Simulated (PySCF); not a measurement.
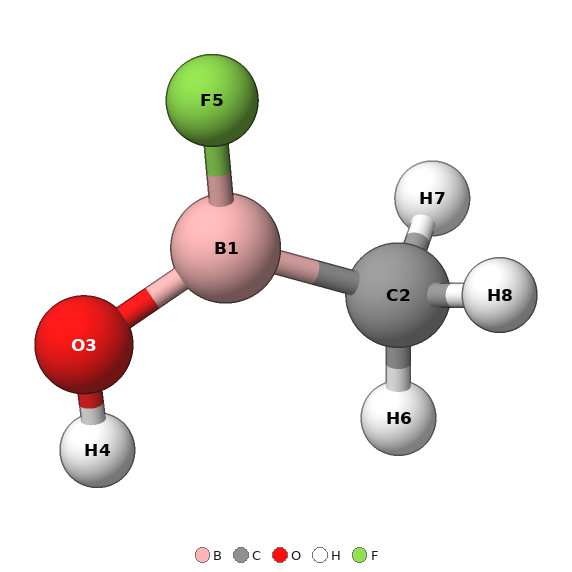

The atoms are numbered. The geometry was computed by an optimisation with PBE0-D4/def2-TZVP. No frequency run is at hand to confirm it as a minimum.

Give the bond lengths.

```tsv
bond	length (Å)
B1–C2	1.567
B1–O3	1.354
B1–F5	1.332
C2–H6	1.091
C2–H7	1.094
C2–H8	1.094
O3–H4	0.959
```

The PBE0-D4/def2-TZVP run behind this (8 atoms in its input) took 84 s on 4 threads of Arm Neoverse V2. The host was shared with other jobs, which can slow a run.
